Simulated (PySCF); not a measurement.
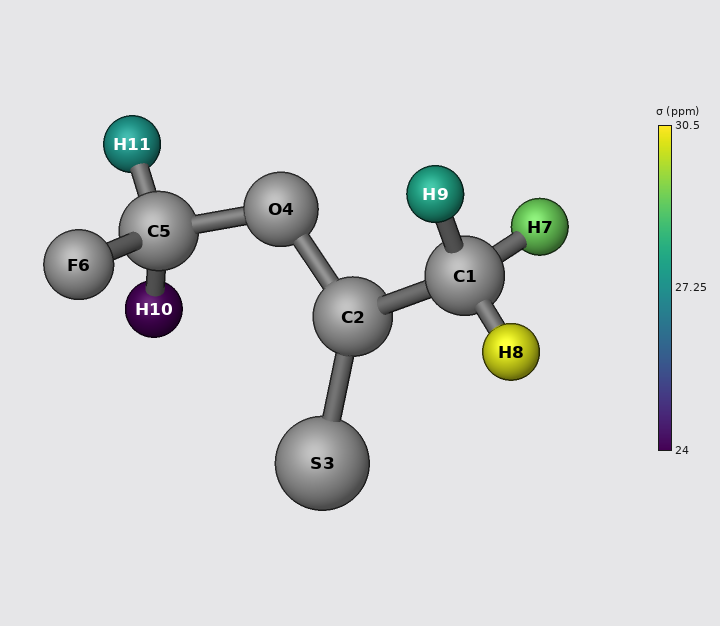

Atoms are coloured by their isotropic NMR shieldings (H only, the others grey). Geometry: a frame of a GFN2-xTB molecular-dynamics simulation, not a minimum. Level of theory: GIAO PBE0/pcSseg-1 NMR shielding, non-relativistic, gas phase (PySCF 2.14.0).

Give the isotropic NMR shieldings of the H atoms atom by atom.

| atom | σ (ppm) |
| --- | --- |
| H7 | 29.04 |
| H8 | 30.17 |
| H9 | 27.81 |
| H10 | 24.01 |
| H11 | 27.45 |

The PBE0/pcSseg-1 NMR shielding run behind this (11 atoms in its input) took 13 s on one thread of Arm Neoverse V2, with a peak memory of 0.65 GiB. The host was shared with other jobs, which can slow a run.
